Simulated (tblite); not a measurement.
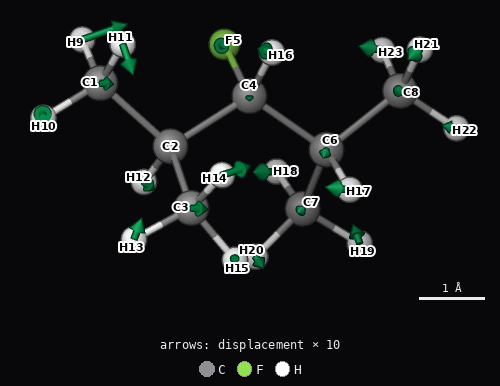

This is a relaxation of C$_{7}$H$_{15}$F. The starting structure is drawn; green arrows show the displacements, magnified 10 times. The two geometries are superimposed by the best rigid fit.

Style: ball-and-stick. Shown at a tilt.

Computed with tblite 0.8.0, GFN2-xTB geometry optimisation, gas phase. 

Question: Which element moves most?

Answer: Hydrogen: up to 0.077 Å, against 0.034 Å for fluorine.

Question: Describe the change and its energy.

Answer: After 41 geometry steps the energy has fallen by 5.76 kJ/mol. The atom that moves furthest after the best rigid fit is H9 (0.077 Å). By element the largest moves are H 0.077 Å, F 0.034 Å, C 0.032 Å. Some distances before and after: C4–F5 1.361 → 1.388 Å, C3–H15 1.111 → 1.087 Å, C4–H16 1.116 → 1.099 Å, C1–C2 1.546 → 1.529 Å. The run took 0.3 s on 1 thread of Arm Neoverse V1, with other jobs on the host.
